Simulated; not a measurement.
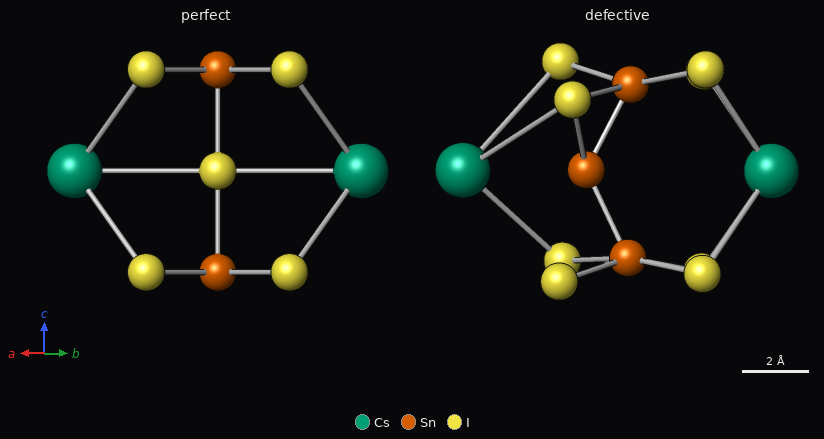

Left: perfect CsSnI3. Right: the same region with one point defect, after relaxing the atoms in a supercell of 40 sites. A ball-and-stick model of the atoms within 4.6 Å of one point, in a slice 5.0 Å thick across the line of sight, seen along [110].

Method: DFT, PBEsol, PAW, plane waves. Set-up: plane-wave cutoff 420 eV; k-point mesh 1 × 1 × 1; mesh shifted by (0.25, 0.25, 0.25); no spin polarisation. Fermi-Dirac smearing of 0.01 eV. A uniform background neutralises the charged cell. The axes drawn are those of the host's conventional cell.

Which defect is it?

Answer. An iodine atom is replaced by tin.

The charge state of the cell is −1.

What does the relaxation do around it?

Answer. In the host the I atom has 2 Sn at 3.08 Å; the Sn atom ends with 2 Sn at 2.94 to 2.97 Å, 1 I at 3.13 Å. Of the host's atoms, an iodine atom moves furthest from its site, by 1.03 Å. The Sn atom itself moves about 1.33 Å from where it was put, the exact value depending on how a shift of the host is counted.

Limits of the set-up: the cell is charged, on a uniform background, and energies carry no finite-size correction.

Time and hardware: the PBEsol relaxation behind this (40 atoms in its input) needed 17 s (wall time) on one NVIDIA GB200 GPU, with 8 threads of Arm Neoverse V2. Command: `dft run in.yaml --threads 8 --pin off --max-ram 118750MiB --runs-dir r --events-out ev --progress --plain --backend cuda --devices 0, --max-vram 170GiB`. The machine was shared, and the program was a development build.
